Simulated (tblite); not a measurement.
## Molecular dynamics, with input and output: C₂H₅ClS₂Si (part 1 of 2)

System: C₂H₅ClS₂Si, SMILES Cl[SiH]1SCCS1.
Method: GFN2-xTB Langevin dynamics, gas phase (tblite 0.8.0).

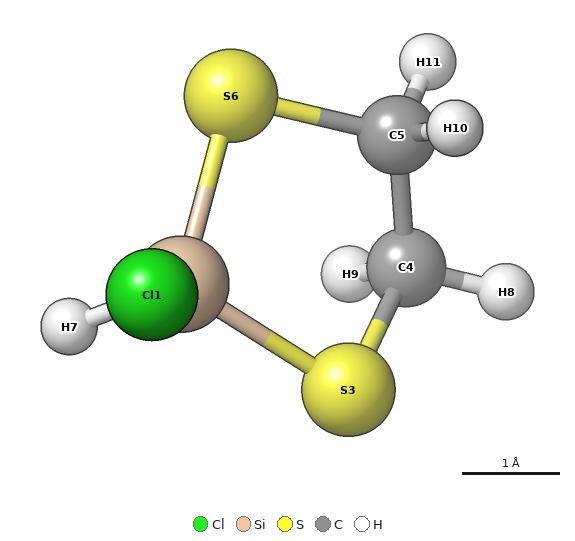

**Figure 1.** The structure as given in the input (ball-and-stick view, seen at an oblique angle; atoms are numbered from 1 in the order of the input).

### The input
```
{"job": {"kind": "md", "xc": "GFN2-xTB", "basis": "xTB", "temperature": 400, "steps": 2000, "every": 50}, "charge": 0, "multiplicity": 1}
Cl     3.256600     0.083846    -1.035993
Si     1.672970    -0.624141    -0.033391
S      0.018561    -1.021424    -1.342713
C     -1.245231    -0.317996    -0.224526
C     -0.779598     0.997679     0.352384
S      0.767017     0.790555     1.308680
H      2.010642    -1.804881     0.737689
H     -2.142767    -0.180093    -0.826471
H     -1.445179    -1.046054     0.561162
H     -0.592748     1.729547    -0.433525
H     -1.514844     1.395634     1.050462
```

The first line tells a small driver script what to run in tblite; the rest is the geometry in Å.

Launched with:
```bash
OMP_NUM_THREADS=1 python <driver script> task.json out
```

### What the program printed
```
t/fs     T/K      E/eV
    0.0   350.9   -535.94404
   25.0   227.8   -535.69024
   50.0   183.7   -535.48551
   75.0   234.1   -535.59834
  100.0   307.5   -535.55578
  125.0   252.5   -535.56480
  150.0   413.0   -535.70440
  175.0   335.7   -535.66107
  200.0   373.8   -535.58636
  225.0   317.9   -535.47397
  250.0   379.9   -535.45798
  275.0   336.0   -535.51104
  300.0   550.2   -535.71792
  325.0   465.3   -535.68703
  350.0   293.8   -535.49822
  375.0   284.8   -535.50547
  400.0   397.5   -535.42335
  425.0   459.0   -535.48155
  450.0   416.9   -535.19002
  475.0   544.9   -535.36719
  500.0   310.3   -535.04608
  525.0   564.4   -535.39524
  550.0   297.4   -535.13191
  575.0   411.3   -535.52813
  600.0   413.9   -535.65766
  625.0   290.2   -535.57803
  650.0   346.8   -535.49084
  675.0   355.5   -535.49879
  700.0   389.0   -535.59165
  725.0   340.9   -535.52119
  750.0   447.5   -535.66462
  775.0   390.2   -535.53466
  800.0   364.7   -535.55773
  825.0   442.8   -535.48917
  850.0   429.3   -535.38311
  875.0   363.0   -535.54561
  900.0   233.5   -535.53717
  925.0   421.3   -535.67703
  950.0   334.7   -535.39937
  975.0   566.3   -535.52404
 1000.0   327.3   -535.35961
```

### Trajectory as extended XYZ (Å, eV, eV/Å), 41 frames, from step=0 to step=40
```
11
Properties=species:S:1:pos:R:3:forces:R:3 step=0 time_fs=0.0 energy=-535.94404 temperature=350.9
Cl    3.2566    0.0838   -1.0360   -0.0061  -0.0052   0.0016
Si    1.6730   -0.6241   -0.0334    0.0055   0.0051  -0.0024
S     0.0186   -1.0214   -1.3427    0.0006  -0.0012  -0.0002
C    -1.2452   -0.3180   -0.2245    0.0019  -0.0039  -0.0018
C    -0.7796    0.9977    0.3524    0.0000   0.0023   0.0046
S     0.7670    0.7906    1.3087    0.0041  -0.0012   0.0024
H     2.0106   -1.8049    0.7377   -0.0008  -0.0003  -0.0030
H    -2.1428   -0.1801   -0.8265    0.0025   0.0040  -0.0050
H    -1.4452   -1.0461    0.5612    0.0019  -0.0030   0.0063
H    -0.5927    1.7295   -0.4335   -0.0003   0.0006  -0.0020
H    -1.5148    1.3956    1.0505   -0.0093   0.0030  -0.0004
11
Properties=species:S:1:pos:R:3:forces:R:3 step=1 time_fs=25.0 energy=-535.69024 temperature=227.8
Cl    3.2274    0.0654   -1.0114    0.2825   0.0301  -0.1441
Si    1.6820   -0.6913   -0.0290   -0.6408   0.1133   0.3637
S    -0.0226   -0.9796   -1.3081    0.1012  -0.5506  -0.4545
C    -1.2715   -0.3807   -0.1796   -1.1344   2.1972  -0.1211
C    -0.8122    0.9856    0.3671   -0.0690   0.5095   0.0200
S     0.7466    0.7848    1.2730    0.7342  -0.3517   0.1778
H     1.9410   -1.9568    0.6549    0.0190   0.2883  -0.0153
H    -2.2397   -0.2675   -0.7261    0.7826   0.0405   0.0209
H    -1.5051   -0.9829    0.6546    0.2160  -1.1826   0.8035
H    -0.6291    1.7144   -0.4377   -0.1006  -0.3122   0.0781
H    -1.4163    1.5097    1.1450   -0.1908  -0.7819  -0.7289
11
Properties=species:S:1:pos:R:3:forces:R:3 step=2 time_fs=50.0 energy=-535.48551 temperature=183.7
Cl    3.2441    0.0183   -0.9398   -0.1061  -0.1463  -0.1497
Si    1.6291   -0.7535   -0.0172   -0.7674   1.0638  -0.5305
S    -0.1350   -0.9910   -1.3401    0.0060  -0.2264   1.2562
C    -1.3479   -0.3897   -0.0611    0.3190   0.8630   1.5434
C    -0.8839    1.0190    0.3695    0.7028   0.1271   0.0891
S     0.7444    0.7651    1.2529   -0.2430   0.1493  -0.0753
H     2.0771   -1.7549    0.8917   -0.0508  -0.6057   0.1417
H    -2.3521   -0.4058   -0.4420   -0.2207   0.1740  -0.7096
H    -1.4268   -0.9527    0.9119    0.5879  -0.1628  -1.1184
H    -0.6674    1.6796   -0.4893   -0.2154  -0.3454   0.3147
H    -1.4525    1.6032    1.1351   -0.0122  -0.8905  -0.7615
11
Properties=species:S:1:pos:R:3:forces:R:3 step=3 time_fs=75.0 energy=-535.59834 temperature=234.1
Cl    3.2612   -0.0786   -0.8873   -0.7654  -0.4823   0.2870
Si    1.5216   -0.7720   -0.0283    0.1526   0.0695  -0.5766
S    -0.2326   -1.0371   -1.3056    0.5862  -0.4314  -0.7553
C    -1.3567   -0.3944   -0.1058   -0.2648  -0.6702   2.3444
C    -0.8535    0.9112    0.3969    0.7227   0.7646   0.0845
S     0.7572    0.7617    1.2464    0.1541  -0.1090   0.3024
H     1.4862   -2.1026    0.5654    0.4232   0.1696   0.1710
H    -2.3365   -0.2286   -0.4666   -0.9208  -0.0102  -1.0421
H    -1.5298   -1.0808    0.8019    0.5984   0.4723  -1.1588
H    -0.6840    1.6435   -0.3981   -0.2211  -0.1274  -0.0353
H    -1.5107    1.3183    1.1372   -0.4652   0.3546   0.3789
11
Properties=species:S:1:pos:R:3:forces:R:3 step=4 time_fs=100.0 energy=-535.55578 temperature=307.5
Cl    3.2038   -0.2459   -0.8531    1.0910   0.3809  -0.8591
Si    1.5075   -0.7948   -0.0949   -0.9636  -0.1058   1.3561
S    -0.2134   -1.1007   -1.3496   -0.5011   0.5924   0.6129
C    -1.3816   -0.3531   -0.0887   -1.6441  -0.1805  -0.6229
C    -0.8888    0.9089    0.5154    1.4836   0.2341  -0.0440
S     0.8173    0.7613    1.2877   -0.7108  -0.3436  -0.6763
H     1.8325   -1.9058    0.8079   -0.2988  -0.0258  -0.2646
H    -2.4191   -0.0580   -0.4706    1.3574  -0.5914  -0.5028
H    -1.6294   -1.1407    0.6046    0.4212  -0.2903   0.4953
H    -0.8099    1.6551   -0.2726    0.1252   0.2102   0.0670
H    -1.5307    1.2685    1.2920   -0.3600   0.1196   0.4383
11
Properties=species:S:1:pos:R:3:forces:R:3 step=5 time_fs=125.0 energy=-535.56480 temperature=252.5
Cl    3.2626   -0.3856   -0.9221   -1.1813  -0.3367   0.5248
Si    1.4119   -0.8263   -0.0117    1.2556  -0.6631  -0.6151
S    -0.2475   -1.1293   -1.3555    0.3660   0.6044  -0.2076
C    -1.3414   -0.3385   -0.1516   -1.8138   0.8726  -0.5789
C    -0.8270    0.9440    0.5224   -1.2281   0.1395  -0.8926
S     0.7974    0.7703    1.2449    0.5024   0.0242   0.2743
H     1.4147   -2.1134    0.7248    0.2403   0.4848  -0.1166
H    -2.3808   -0.1261   -0.6196    1.6672  -0.1563   0.3110
H    -1.5363   -1.1231    0.5423   -0.0767  -0.3663   0.9518
H    -0.8309    1.8002   -0.2117    0.0469  -0.7721   0.7213
H    -1.5183    1.1552    1.3559    0.2215   0.1690  -0.3724
11
Properties=species:S:1:pos:R:3:forces:R:3 step=6 time_fs=150.0 energy=-535.70440 temperature=413.0
Cl    3.2309   -0.5657   -0.9252   -0.0425   0.1429  -0.1994
Si    1.4653   -0.8685   -0.0327   -0.3574   0.6580  -0.5363
S    -0.2618   -1.1456   -1.3238    0.1022   0.1923   0.7314
C    -1.4610   -0.4411   -0.0687    0.8076   0.7091  -0.4903
C    -0.8914    0.9560    0.3897   -0.5773  -1.1097  -0.5626
S     0.7634    0.7527    1.2064   -0.6226   0.1770  -0.4570
H     1.6898   -1.9629    0.8297   -0.0448  -0.8235   0.5686
H    -2.3672   -0.2922   -0.6813    0.2363  -0.1154   0.6186
H    -1.5745   -1.2183    0.7133   -0.0487   0.8129  -0.3480
H    -0.8474    1.6088   -0.5120    0.3489  -0.4289   0.6362
H    -1.5642    1.4349    1.1059    0.1983  -0.2147   0.0388
11
Properties=species:S:1:pos:R:3:forces:R:3 step=7 time_fs=175.0 energy=-535.66107 temperature=335.7
Cl    3.2247   -0.7098   -0.9678   -0.0884   0.1497  -0.0205
Si    1.4763   -0.8799   -0.0275   -0.7008  -0.4810   0.4498
S    -0.2913   -1.1377   -1.2688    0.8628  -0.5774  -0.4866
C    -1.4131   -0.4558   -0.0223    1.1388  -0.7373  -0.4856
C    -0.8721    0.8765    0.3165   -0.5537   0.7761   0.3367
S     0.6761    0.7173    1.2228    0.7157  -0.0341  -0.1010
H     1.4607   -2.0667    0.8651    0.1493   0.3768  -0.2833
H    -2.3462   -0.4608   -0.5413   -0.7916   0.0827   0.2278
H    -1.3173   -1.0752    0.8627   -0.6538  -0.3260   0.0124
H    -0.7571    1.5327   -0.5396    0.1155   0.0562  -0.1451
H    -1.5883    1.2977    0.9982   -0.1938   0.7143   0.4953
11
Properties=species:S:1:pos:R:3:forces:R:3 step=8 time_fs=200.0 energy=-535.58636 temperature=373.8
Cl    3.1209   -0.8146   -1.1016   -0.4601   0.2723   0.4287
Si    1.4241   -0.8710    0.0401    0.4454  -1.3404   0.0255
S    -0.2436   -1.1966   -1.2853    0.1194   0.2456   0.6113
C    -1.4360   -0.4556   -0.0418    0.0164  -0.7245  -1.6797
C    -0.9319    0.8786    0.3830   -0.1851   0.0535  -0.0465
S     0.6271    0.6703    1.3052    0.1947   0.2290   0.3350
H     1.5766   -2.0980    0.9326   -0.1155   0.8709  -0.5307
H    -2.3198   -0.4050   -0.7227    0.1814  -0.0241   1.2011
H    -1.4438   -1.1646    0.7765   -0.6490  -0.0456  -0.0132
H    -0.6551    1.4329   -0.4895   -0.0123   0.6277  -0.5743
H    -1.7011    1.4356    0.9313    0.4647  -0.1645   0.2429
11
Properties=species:S:1:pos:R:3:forces:R:3 step=9 time_fs=225.0 energy=-535.47397 temperature=317.9
Cl    3.0037   -0.9372   -1.1991    0.5420   0.3549  -0.1695
Si    1.4515   -0.9093    0.0282   -1.1558   1.0323  -0.5655
S    -0.2314   -1.1830   -1.3348    0.8199   0.4133  -0.0835
C    -1.3967   -0.4400   -0.1497   -0.4229  -0.3151  -0.9816
C    -0.9527    0.8917    0.4301   -0.4624  -1.6142   0.4970
S     0.5907    0.6678    1.3663    0.5371  -0.3157  -0.6925
H     1.6589   -1.9244    0.9669    0.0875  -1.0364   0.8701
H    -2.3643   -0.3867   -0.6989    0.5398   0.1268   0.5463
H    -1.3783   -1.2649    0.5318   -0.7623   0.0740   1.0776
H    -0.8482    1.6069   -0.3371    0.2595   0.9133  -0.7383
H    -1.7297    1.1682    1.1322    0.0176   0.3669   0.2398
11
Properties=species:S:1:pos:R:3:forces:R:3 step=10 time_fs=250.0 energy=-535.45798 temperature=379.9
Cl    2.9994   -0.9830   -1.2946   -0.6033   0.2690   0.9578
Si    1.3937   -0.9254    0.0472    1.0076  -1.6051  -1.2351
S    -0.2207   -1.1196   -1.3061   -0.5552  -0.2008  -0.6368
C    -1.5297   -0.5144   -0.1485    1.9687  -0.2838  -0.2935
C    -0.9831    0.7829    0.4524   -0.8568  -0.4259   0.3631
S     0.6565    0.5841    1.2649   -0.4229   1.0911   0.7135
H     1.3697   -2.1448    0.8730    0.2923   0.2608  -0.1160
H    -2.3496   -0.3284   -0.7995   -0.8323   0.1021  -0.1158
H    -1.6625   -1.3813    0.5138   -0.2963   0.7639   0.1400
H    -0.8769    1.5715   -0.3286   -0.2986  -0.5366   0.7421
H    -1.6993    1.0088    1.2725    0.5968   0.5654  -0.5193
11
Properties=species:S:1:pos:R:3:forces:R:3 step=11 time_fs=275.0 energy=-535.51104 temperature=336.0
Cl    2.9671   -0.9856   -1.2946   -0.0385   0.1081   0.2997
Si    1.4065   -1.1236   -0.0237    0.2067  -0.1427   1.0352
S    -0.2826   -1.1196   -1.3106   -0.1478  -0.7221  -0.3765
C    -1.5240   -0.5010   -0.1186    1.4075  -0.2683  -0.2775
C    -0.9726    0.7646    0.4895    0.3360   0.9119  -0.9493
S     0.7164    0.5916    1.2175   -0.0271  -0.6705  -0.0930
H     1.6813   -2.2774    0.9720   -0.3903   0.9572  -0.8880
H    -2.3369   -0.2978   -0.7744   -0.9545   0.1784  -0.0892
H    -1.7282   -1.3015    0.5975   -0.0719   0.3027  -0.0484
H    -0.8064    1.5926   -0.2996   -0.6701  -1.2026   1.1001
H    -1.7039    1.0437    1.2400    0.3499   0.5477   0.2867
11
Properties=species:S:1:pos:R:3:forces:R:3 step=12 time_fs=300.0 energy=-535.71792 temperature=550.2
Cl    2.9858   -1.0159   -1.1695    0.3643   0.0185  -0.1518
Si    1.3509   -1.2011   -0.0651   -0.3336   0.5711  -0.7799
S    -0.3612   -1.2392   -1.3878   -0.1966   0.4289   0.9084
C    -1.4217   -0.4543   -0.0414    0.7702   0.0911  -1.2580
C    -0.8534    0.8151    0.5265    1.1045  -0.2648   0.2496
S     0.8924    0.4918    1.1494   -0.5456   0.5142  -0.0846
H     1.4312   -2.2710    0.8569   -0.0055  -0.7854   0.4068
H    -2.3722   -0.2589   -0.4895   -0.6151   0.0238  -0.3275
H    -1.4960   -1.2252    0.6916   -0.1721  -0.3390   0.6115
H    -0.8256    1.7223   -0.0950   -0.0311  -0.6533  -0.0535
H    -1.3944    1.0096    1.4311   -0.3394   0.3950   0.4789
11
Properties=species:S:1:pos:R:3:forces:R:3 step=13 time_fs=325.0 energy=-535.68703 temperature=465.3
Cl    3.0485   -1.0800   -1.0484    0.3601  -0.0982  -0.3719
Si    1.2967   -1.2841   -0.1611   -0.0545   0.2005  -0.2937
S    -0.4767   -1.2873   -1.3806   -0.1975   0.5755   0.3082
C    -1.4069   -0.4492   -0.0267   -0.6885  -0.1777   0.5828
C    -0.6432    0.7355    0.5742   -0.5045  -0.6597  -0.5170
S     1.0310    0.4205    1.0873    0.8646  -0.4745   0.4510
H     1.1834   -2.4944    0.5808    0.0710  -0.5494   0.4294
H    -2.3951   -0.0552   -0.3710    0.8226  -0.4390  -0.1516
H    -1.6388   -1.2531    0.7270    0.3623   0.8196  -0.4900
H    -0.5429    1.5406   -0.1263   -0.3502   0.4488  -0.5377
H    -1.1289    1.0726    1.4595   -0.6854   0.3540   0.5905
11
Properties=species:S:1:pos:R:3:forces:R:3 step=14 time_fs=350.0 energy=-535.49822 temperature=293.8
Cl    3.1094   -1.1295   -1.0705    0.1165  -0.1280  -0.4817
Si    1.3021   -1.4218   -0.2842    0.1859  -0.4110   0.6256
S    -0.5780   -1.2848   -1.3143    0.4587  -0.4496  -0.4360
C    -1.3799   -0.4692    0.0419   -0.3161  -0.0925   2.7017
C    -0.6383    0.7531    0.5252    1.5820   0.8766   0.4055
S     1.1061    0.2362    1.0534   -0.8018   0.1724   0.1797
H     1.3393   -2.7298    0.4206   -0.1221   0.4882  -0.2304
H    -2.3314   -0.1601   -0.3024   -1.0907   0.2642  -0.5136
H    -1.5951   -1.1344    0.9900    0.6152   0.6897  -1.7607
H    -0.3939    1.5222   -0.2581   -0.6850  -0.7461   0.5522
H    -1.0356    1.2660    1.4449    0.0573  -0.6638  -1.0423
11
Properties=species:S:1:pos:R:3:forces:R:3 step=15 time_fs=375.0 energy=-535.50547 temperature=284.8
Cl    3.1095   -1.1422   -1.1564   -0.4222  -0.2930  -0.1600
Si    1.3394   -1.5405   -0.2413    0.0431  -0.1069  -0.1795
S    -0.5801   -1.2990   -1.2817   -0.3257  -0.2514   0.8645
C    -1.4272   -0.4878    0.1876    0.3643   0.3967   0.6294
C    -0.5226    0.6833    0.5221   -0.1171   0.2683   0.2179
S     1.0783    0.1056    1.0675    0.9703  -0.0055   1.0830
H     1.4693   -2.7905    0.5335   -0.2058   0.3382  -0.3645
H    -2.4233   -0.0906   -0.0131    0.1171  -0.3197  -0.6753
H    -1.5354   -1.1274    1.0867    0.2891  -0.1476  -0.7453
H    -0.3160    1.2427   -0.3852   -0.3102   0.4385   0.0020
H    -0.8148    1.3351    1.3694   -0.4030  -0.3176  -0.6722
11
Properties=species:S:1:pos:R:3:forces:R:3 step=16 time_fs=400.0 energy=-535.42335 temperature=397.5
Cl    3.0571   -1.1960   -1.2527    0.0520   0.0095  -0.2975
Si    1.3694   -1.5539   -0.2565    0.2407   0.7154   0.6661
S    -0.5069   -1.3768   -1.2612    0.9430  -1.2929  -2.0263
C    -1.2650   -0.6034    0.0409   -1.9184   3.7035   2.1054
C    -0.5307    0.6735    0.5198    1.7536  -1.5067  -0.4482
S     1.0973    0.0303    1.2500   -0.4223  -0.0979  -0.7478
H     1.4967   -2.8254    0.4045   -0.1133  -0.2221   0.1501
H    -2.2927   -0.2331   -0.1771    0.3919  -0.4858  -0.5273
H    -1.3667   -1.1204    0.9589   -0.0733  -1.4375   0.6721
H    -0.2709    1.3701   -0.2624   -0.0405   0.1225  -0.2209
H    -0.9600    1.1492    1.3555   -0.8134   0.4920   0.6743
11
Properties=species:S:1:pos:R:3:forces:R:3 step=17 time_fs=425.0 energy=-535.48155 temperature=459.0
Cl    3.0318   -1.2644   -1.3680   -0.1826   0.0351   0.1563
Si    1.3995   -1.4863   -0.2172    0.0602   0.3350   0.2155
S    -0.4349   -1.4964   -1.3456   -0.5922   1.2306   1.3904
C    -1.3222   -0.5641    0.0641    0.2359   0.7241   0.6666
C    -0.4579    0.5284    0.7328    0.0597   0.5879  -2.5217
S     1.1110   -0.0100    1.4014    0.4698  -0.8514  -0.5560
H     1.2967   -2.7250    0.4906    0.2725  -0.5038   0.2448
H    -2.2331   -0.0501   -0.3013    0.5117  -0.6536  -0.1061
H    -1.5478   -1.2037    0.9033   -0.4066  -0.9022  -0.3223
H    -0.2322    1.2077   -0.1177    0.1644   0.1471   0.5059
H    -0.9272    1.1248    1.4919   -0.5928  -0.1489   0.3265
11
Properties=species:S:1:pos:R:3:forces:R:3 step=18 time_fs=450.0 energy=-535.19002 temperature=416.9
Cl    3.0052   -1.3190   -1.4675   -0.0949   0.2866   0.1984
Si    1.5086   -1.4469   -0.1130    0.2436  -2.3868  -1.4450
S    -0.3742   -1.4991   -1.2845    1.7084  -0.4623  -0.0685
C    -1.3059   -0.6634   -0.0495    0.3651   0.2332   2.0331
C    -0.5386    0.3848    0.7865   -1.3594   1.4294   0.4627
S     1.1641   -0.1643    1.4591   -1.7369   1.6228   0.0224
H     1.7723   -2.7779    0.5484   -0.2958   0.6623  -0.3660
H    -2.0759   -0.1949   -0.6105   -0.9081   0.5794  -0.1171
H    -1.7227   -1.3601    0.6803   -0.1498  -0.3654  -0.2856
H    -0.5751    1.3385    0.1331    0.9651  -1.1918   1.2595
H    -1.1775    0.6242    1.7469    1.2628  -0.4075  -1.6938
11
Properties=species:S:1:pos:R:3:forces:R:3 step=19 time_fs=475.0 energy=-535.36719 temperature=544.9
Cl    3.0508   -1.2706   -1.5281    0.4046   0.1430   0.0454
Si    1.6356   -1.6322   -0.1831   -0.2037   0.1429   1.1157
S    -0.1562   -1.5094   -1.2411   -1.9425   0.3362  -0.0678
C    -1.3643   -0.6455   -0.0079    1.6187  -0.4368  -0.9116
C    -0.5085    0.2639    0.9147   -3.3710   0.8820  -0.0359
S     1.0856   -0.2348    1.4582    1.1559  -0.8043  -0.1693
H     1.7299   -2.9567    0.4251    0.1757   0.2188   0.0164
H    -2.0315   -0.1380   -0.7343    0.4307  -0.0087   0.8431
H    -1.9054   -1.4120    0.5344    0.1297  -0.1354  -0.0442
H    -0.4943    1.2419    0.4179    0.5353  -0.0421   0.0620
H    -1.1777    0.4381    1.8339    1.0667  -0.2955  -0.8538
11
Properties=species:S:1:pos:R:3:forces:R:3 step=20 time_fs=500.0 energy=-535.04608 temperature=310.3
Cl    3.1604   -1.2339   -1.4946   -0.3850  -0.1078   0.6987
Si    1.7348   -1.7377   -0.0775   -0.5828   0.5743  -1.7926
S    -0.1374   -1.5041   -1.2632    1.7878  -0.8666  -1.0470
C    -1.1784   -0.7299   -0.0914   -1.1241   2.3749  -0.8601
C    -0.5740    0.3295    0.8792    0.5016  -1.8466  -2.0729
S     1.0531   -0.4373    1.4349   -0.5173   1.2630   1.3016
H     2.1712   -2.9259    0.5939   -0.1040  -0.2644   0.0919
H    -2.0652   -0.4151   -0.7671    1.1943   0.1353   1.3129
H    -1.5028   -1.4784    0.5282   -1.1578  -1.9598   1.5221
H    -0.4324    1.2754    0.4260    0.6703   0.8107  -0.5905
H    -1.3044    0.4619    1.6247   -0.2831  -0.1130   1.4358
```

Time and hardware: the tblite run behind this (11 atoms in its input) took 32 s of wall time on one thread of AMD EPYC, with a peak memory of 0.18 GiB. The host was shared with other jobs.
